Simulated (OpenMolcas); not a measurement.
Single-point calculation, with input and output: C$_{4}$H$_{12}$O$_{4}$Si (part 1 of 2)

System: C$_{4}$H$_{12}$O$_{4}$Si.
Method: CASPT2/ANO-S-VDZ (OpenMolcas 26.06).

The geometry comes from this level: GFN2-xTB.

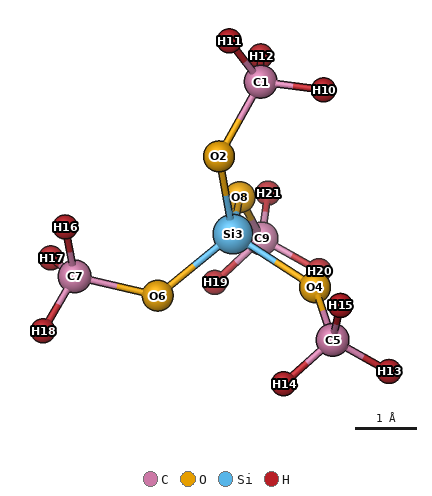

*The structure (ball-and-stick view, seen at a tilt; atoms are numbered from 1 in the order of the input).*

Bond lengths as drawn: C–H 1.09 Å, C–O 1.41 Å and O–Si 1.62 Å.

Input file
```
* C4H12O4Si CASPT2

&GATEWAY
  COORD
  coord.xyz
  BASIS
  ANO-S-VDZ
  GROUP
  NoSym
  RICD

&SEWARD

&RASSCF
  FILEORB
  $CurrDir/step2.RasOrb
  SPIN
  1
  NACTEL
  8 0 0
  INACTIVE
  37
  RAS2
  8
  ORBLISTING
  Nothing
  ORBAPPEAR
  Compact

&CASPT2
  IMAGINARY
  0.2
```

File coord.xyz
```
21

C      1.789730    -1.672370    -1.193570
O      0.490120    -1.347660    -0.768540
Si     0.001180     0.002700    -0.009130
O     -0.063280     1.364960    -0.891570
C     -0.987660     1.690100    -1.899080
O     -1.524670    -0.285200     0.468550
C     -2.019440    -1.428570     1.118510
O      1.101000     0.276640     1.154880
C      1.216950     1.410050     1.977660
H      2.093030    -1.031020    -2.023780
H      1.775780    -2.712570    -1.520630
H      2.500570    -1.550620    -0.376060
H     -0.817110     2.731140    -2.174900
H     -2.007900     1.565410    -1.535750
H     -0.843330     1.051110    -2.772680
H     -1.749540    -2.328850     0.566130
H     -1.614290    -1.500530     2.129980
H     -3.104770    -1.333880     1.164920
H      0.373620     1.470100     2.668930
H      1.244490     2.318360     1.375300
H      2.145510     1.310700     2.540820
```

Run on 1 thread of Intel Xeon (Sapphire Rapids), 16 GiB of memory available, shared host.

Command:
```bash
export MOLCAS_MEM=1860
pymolcas step3.inp > step3.log
```

What the program printed
```
--- Start Module: gateway ---

                                              &GATEWAY

                       available to each process: 1.9 GB of memory, 1 thread

++    Symmetry information:
      ---------------------

                    Character Table for C1

                             E
                    a        1  x, y, xy, Rz, z, xz, Ry, yz, Rx, I
--

++    Basis set information:
      ----------------------

      Basis set label: C.ANO-S...3S2P.

      Electronic valence basis set:
      ------------------
      Associated Effective Charge   6.000000 au
      Associated Actual Charge      6.000000 au
      Nuclear Model: Point charge

      Shell  nPrim  nBasis  Cartesian Spherical Contaminant
         s      10       3        X
         p       6       2        X

      Basis set label: O.ANO-S...3S2P.

      Electronic valence basis set:
      ------------------
      Associated Effective Charge   8.000000 au
      Associated Actual Charge      8.000000 au
      Nuclear Model: Point charge

      Shell  nPrim  nBasis  Cartesian Spherical Contaminant
         s      10       3        X
         p       6       2        X

      Basis set label: SI.ANO-S...4S3P.

      Electronic valence basis set:
      ------------------
      Associated Effective Charge  14.000000 au
      Associated Actual Charge     14.000000 au
      Nuclear Model: Point charge

      Shell  nPrim  nBasis  Cartesian Spherical Contaminant
         s      13       4        X
         p      10       3        X

      Basis set label: O.ANO-S...3S2P.

      Electronic valence basis set:
      ------------------
      Associated Effective Charge   8.000000 au
      Associated Actual Charge      8.000000 au
      Nuclear Model: Point charge

      Shell  nPrim  nBasis  Cartesian Spherical Contaminant
         s      10       3        X
         p       6       2        X

      Basis set label: C.ANO-S...3S2P.

      Electronic valence basis set:
      ------------------
      Associated Effective Charge   6.000000 au
      Associated Actual Charge      6.000000 au
      Nuclear Model: Point charge

      Shell  nPrim  nBasis  Cartesian Spherical Contaminant
         s      10       3        X
         p       6       2        X

      Basis set label: O.ANO-S...3S2P.

      Electronic valence basis set:
      ------------------
      Associated Effective Charge   8.000000 au
      Associated Actual Charge      8.000000 au
      Nuclear Model: Point charge

      Shell  nPrim  nBasis  Cartesian Spherical Contaminant
         s      10       3        X
         p       6       2        X

      Basis set label: C.ANO-S...3S2P.

      Electronic valence basis set:
      ------------------
      Associated Effective Charge   6.000000 au
      Associated Actual Charge      6.000000 au
      Nuclear Model: Point charge

      Shell  nPrim  nBasis  Cartesian Spherical Contaminant
         s      10       3        X
         p       6       2        X

      Basis set label: O.ANO-S...3S2P.

      Electronic valence basis set:
      ------------------
      Associated Effective Charge   8.000000 au
      Associated Actual Charge      8.000000 au
      Nuclear Model: Point charge

      Shell  nPrim  nBasis  Cartesian Spherical Contaminant
         s      10       3        X
         p       6       2        X

      Basis set label: C.ANO-S...3S2P.

      Electronic valence basis set:
      ------------------
      Associated Effective Charge   6.000000 au
      Associated Actual Charge      6.000000 au
      Nuclear Model: Point charge

      Shell  nPrim  nBasis  Cartesian Spherical Contaminant
         s      10       3        X
         p       6       2        X

      Basis set label: H.ANO-S...2S.

      Electronic valence basis set:
      ------------------
      Associated Effective Charge   1.000000 au
      Associated Actual Charge      1.000000 au
      Nuclear Model: Point charge

      Shell  nPrim  nBasis  Cartesian Spherical Contaminant
         s       7       2        X
--

++    Molecular structure info:
      -------------------------

                    ************************************************
                    **** Cartesian Coordinates / bohr, angstrom ****
                    ************************************************

     Center  Label                x              y              z                     x              y              z
        1      C1               3.382100      -3.160321      -2.255520              1.789730      -1.672370      -1.193570
        2      O2               0.926193      -2.546708      -1.452330              0.490120      -1.347660      -0.768540
        3      SI3              0.002230       0.005102      -0.017253              0.001180       0.002700      -0.009130
        4      O4              -0.119582       2.579401      -1.684823             -0.063280       1.364960      -0.891570
        5      C5              -1.866407       3.193826      -3.588741             -0.987660       1.690100      -1.899080
        6      O6              -2.881209      -0.538950       0.885431             -1.524670      -0.285200       0.468550
        7      C7              -3.816189      -2.699606       2.113678             -2.019440      -1.428570       1.118510
        8      O8               2.080588       0.522774       2.182407              1.101000       0.276640       1.154880
        9      C9               2.299702       2.664608       3.737236              1.216950       1.410050       1.977660
       10      H10              3.955253      -1.948345      -3.824390              2.093030      -1.031020      -2.023780
       11      H11              3.355738      -5.126014      -2.873574              1.775780      -2.712570      -1.520630
       12      H12              4.725392      -2.930247      -0.710650              2.500570      -1.550620      -0.376060
       13      H13             -1.544114       5.161107      -4.109965             -0.817110       2.731140      -2.174900
       14      H14             -3.794381       2.958196      -2.902147             -2.007900       1.565410      -1.535750
       15      H15             -1.593663       1.986310      -5.239606             -0.843330       1.051110      -2.772680
       16      H16             -3.306151      -4.400889       1.069831             -1.749540      -2.328850       0.566130
       17      H17             -3.050566      -2.835591       4.025079             -1.614290      -1.500530       2.129980
       18      H18             -5.867165      -2.520668       2.201380             -3.104770      -1.333880       1.164920
       19      H19              0.706039       2.778086       5.043547              0.373620       1.470100       2.668930
       20      H20              2.351745       4.381065       2.598940              1.244490       2.318360       1.375300
       21      H21              4.054426       2.476864       4.801454              2.145510       1.310700       2.540820

                    *************************************************
                    **** InterNuclear Distances / bohr, angstrom ****
                    *************************************************

     Atom centers         bohr        angstrom
   12 H12       1 C1      2.060095        1.090156
   14 H14       5 C5
   16 H16       7 C7      2.060125        1.090171
   20 H20       9 C9      2.060255        1.090240
   13 H13       5 C5      2.060519        1.090380
   18 H18       7 C7      2.060635        1.090441
   11 H11       1 C1      2.060736        1.090495
   21 H21       9 C9      2.060792        1.090524
   15 H15       5 C5      2.063453        1.091932
   17 H17       7 C7      2.063522        1.091969
   10 H10       1 C1      2.063672        1.092048
   19 H19       9 C9      2.063755        1.092092
    7 C7        6 O6      2.655412        1.405183
    9 C9        8 O8      2.655741        1.405357
    2 O2        1 C1      2.655770        1.405373
    5 C5        4 O4      2.655903        1.405443
    4 O4        3 SI3     3.069632        1.624379
    3 SI3       2 O2      3.069998        1.624573
    6 O6        3 SI3     3.070024        1.624587
    8 O8        3 SI3     3.070189        1.624674
   17 H17      16 H16     3.353949        1.774833
   15 H15      14 H14     3.354316        1.775028
   12 H12      10 H10     3.354492        1.775121
   20 H20      19 H19     3.354697        1.775229
   15 H15      13 H13     3.370145        1.783404
   18 H18      17 H17     3.370205        1.783436
   11 H11      10 H10     3.370614        1.783652
   21 H21      19 H19
   18 H18      16 H16     3.372599        1.784703
   14 H14      13 H13     3.372735        1.784774
   12 H12      11 H11     3.372771        1.784794
   21 H21      20 H20     3.372858        1.784840
   21 H21       8 O8      3.817579        2.020176
   18 H18       6 O6      3.817704        2.020242
   11 H11       2 O2      3.817780        2.020282
   13 H13       4 O4      3.817828        2.020308
   16 H16       6 O6      3.889621        2.058299
   14 H14       4 O4      3.889667        2.058323
   12 H12       2 O2      3.889873        2.058432
   20 H20       8 O8      3.890172        2.058591
   10 H10       2 O2      3.893574        2.060390
   17 H17       6 O6      3.893665        2.060439
   15 H15       4 O4      3.893732        2.060474
   19 H19       8 O8      3.893834        2.060528
    6 O6        4 O4      4.894579        2.590099
    8 O8        2 O2      4.895474        2.590573
    6 O6        2 O2      4.898217        2.592025
    8 O8        4 O4      4.901625        2.593828
    5 C5        3 SI3     5.139581        2.719749
    7 C7        3 SI3     5.141657        2.720847
    9 C9        3 SI3     5.142717        2.721409
    3 SI3       1 C1      5.143274        2.721703
   12 H12       8 O8      5.223803        2.764318
   14 H14       6 O6      5.235424        2.770467
    4 O4        2 O2      5.236859        2.771226
    8 O8        6 O6      5.237255        2.771436
   20 H20       4 O4      5.263467        2.785307
   16 H16       2 O2      5.264220        2.785705
   12 H12       3 SI3     5.604047        2.965534
   14 H14       3 SI3     5.608710        2.968002
   20 H20       3 SI3     5.613710        2.970648
   16 H16       3 SI3     5.616039        2.971880
--

            Nuclear Potential Energy            632.99371635 au

--- Stop Module: gateway /rc=_RC_ALL_IS_WELL_ ---

--- Start Module: seward ---

                                              &SEWARD

                       available to each process: 1.9 GB of memory, 1 thread

               SEWARD will generate:
                  Multipole Moment integrals up to order  2
                  Kinetic Energy integrals
                  Nuclear Attraction integrals (point charge)
                  One-Electron Hamiltonian integrals
                  Velocity integrals
                  Orbital angular momentum around (  0.0009   0.0024  -0.0094 )
                  Velocity quadrupole around (  0.0009   0.0024  -0.0094 )
                  RI decomposed two-electron repulsion integrals stored Cholesky style
                   - acCD auxiliary basis
                   - CD Threshold:   1.00E-04

                   Integrals are discarded if absolute value <: 1.00E-14
                   Integral cutoff threshold is set to       <: 1.00E-16

            Nuclear Potential Energy            632.99371635 au

      Basis set specifications :
      Symmetry species         a
      Basis functions          109

--- Stop Module: seward /rc=_RC_ALL_IS_WELL_ ---
--- Module seward spent 1 second ---

--- Start Module: rasscf ---

                                              &RASSCF

                       available to each process: 1.9 GB of memory, 1 thread

      Header of the ONEINT file:
      --------------------------

      OrdInt status: non-squared

      Cartesian coordinates in angstrom:
      -----------------------------------------------------
      No.  Label        X            Y            Z
      -----------------------------------------------------
       1   C1         1.78973000  -1.67237000  -1.19357000
       2   O2         0.49012000  -1.34766000  -0.76854000
       3   SI3        0.00118000   0.00270000  -0.00913000
       4   O4        -0.06328000   1.36496000  -0.89157000
       5   C5        -0.98766000   1.69010000  -1.89908000
       6   O6        -1.52467000  -0.28520000   0.46855000
       7   C7        -2.01944000  -1.42857000   1.11851000
       8   O8         1.10100000   0.27664000   1.15488000
       9   C9         1.21695000   1.41005000   1.97766000
      10   H10        2.09303000  -1.03102000  -2.02378000
      11   H11        1.77578000  -2.71257000  -1.52063000
      12   H12        2.50057000  -1.55062000  -0.37606000
      13   H13       -0.81711000   2.73114000  -2.17490000
      14   H14       -2.00790000   1.56541000  -1.53575000
      15   H15       -0.84333000   1.05111000  -2.77268000
      16   H16       -1.74954000  -2.32885000   0.56613000
      17   H17       -1.61429000  -1.50053000   2.12998000
      18   H18       -3.10477000  -1.33388000   1.16492000
      19   H19        0.37362000   1.47010000   2.66893000
      20   H20        1.24449000   2.31836000   1.37530000
      21   H21        2.14551000   1.31070000   2.54082000
      -----------------------------------------------------
      Nuclear repulsion energy =  632.99371635

++    Wave function specifications:
      -----------------------------

      Number of closed shell electrons          74
      Number of electrons in active shells       8
      Max number of holes in RAS1 space          0
      Max nr of electrons in RAS3 space          0
      Number of inactive orbitals               37
      Number of active orbitals                  8
      Number of secondary orbitals              64
      Spin quantum number                      0.0
      State symmetry                             1
--

++    Orbital specifications:
      -----------------------
```

The OpenMolcas run behind this (21 atoms in its input) took 16 s of wall time on one thread of Intel Xeon Platinum 8488C (Sapphire Rapids). The machine was shared with other jobs, which can slow a run.
